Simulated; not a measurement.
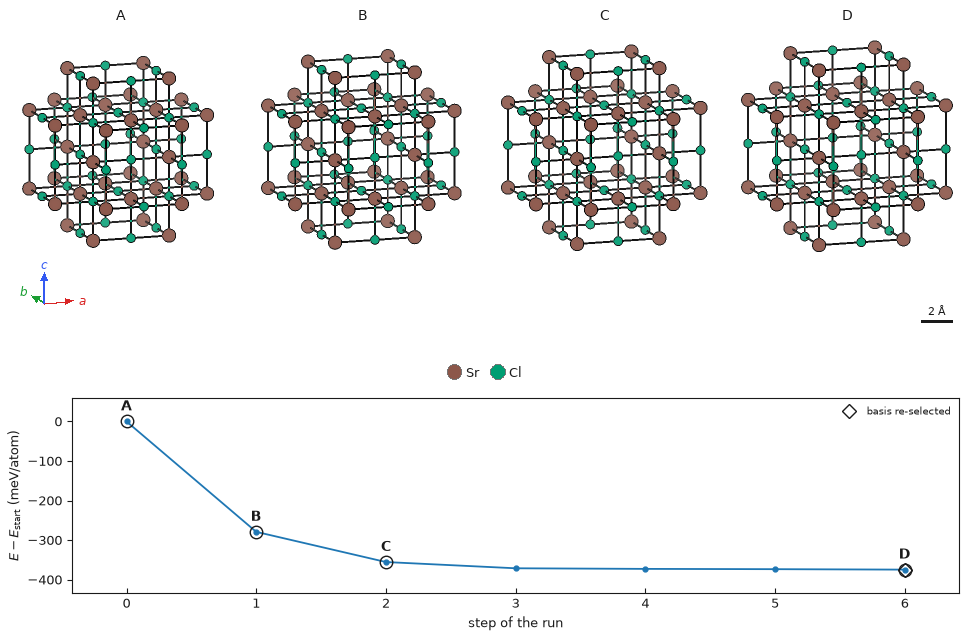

Frames of a relaxation of solid Sr3Cl4 (a generated structure, set up in Pm-3m) (coarse preliminary run), marked on the history of the run. The picture is a ball-and-stick view of the cell of the calculation, seen slightly off an axis.

Theory: DFT PBE, scalar-relativistic, plane waves, PAW. Set-up: plane-wave cutoff 420 eV; k-point mesh 4 × 4 × 4; occupations gaussian; smearing width 0.1 eV; no spin polarisation; cell and atoms relaxed; force threshold 0.04 eV/Å; at most 70 steps.

### Describe the path.

The energy falls by 375 meV per atom in 5 accepted moves (6 points after the start). All forces vanish by symmetry, so only the cell relaxes. Pressure: 20.63 GPa at the start and 0.04 GPa at the end. At 1 point the geometry stayed and the basis and grid were re-selected for the new cell (energy shift of 1.1 meV per atom at most each time). The atoms keep their places relative to the cell (all moves are under 0.005 Å). The volume changes by +37.4 %, with a = b = c 5.344 → 5.941 Å (+11.2 %). Some distances before and after: Cl–Sr 2.672 → 2.971 Å. The space group stays Pm-3m (No. 221). Energy changes below include the shifts from bases selected anew. From step 0 to 1: volume +15.3 %, energy −279 meV per atom. From step 1 to 2: volume +10.0 %, energy −76.3 meV per atom. From step 2 to 6: volume +8.2 %, energy −19.2 meV per atom.

```csv
step,"E − E(0), meV/atom","pressure, GPa","volume, Å³/atom",note
0,0.00,20.63,21.808,
1,-279.09,7.70,25.155,
2,-355.39,2.58,27.678,
3,-371.19,0.92,29.151,
4,-372.72,-0.48,30.399,
5,-373.43,-0.02,29.958,
6,-374.58,0.04,29.958,"same geometry, new basis"
```

Timing: the PBE cell relaxation behind this (7 atoms in its input) took 23 s of wall time on one thread of Arm Neoverse V2, with a peak memory of 0.4 GiB. Command: `dft run input.yaml --threads 1 --pin off --max-ram 2048MiB --backend cpu --events-out ev --progress --plain --runs-dir out`. The host was shared with other jobs. The program was a development build.
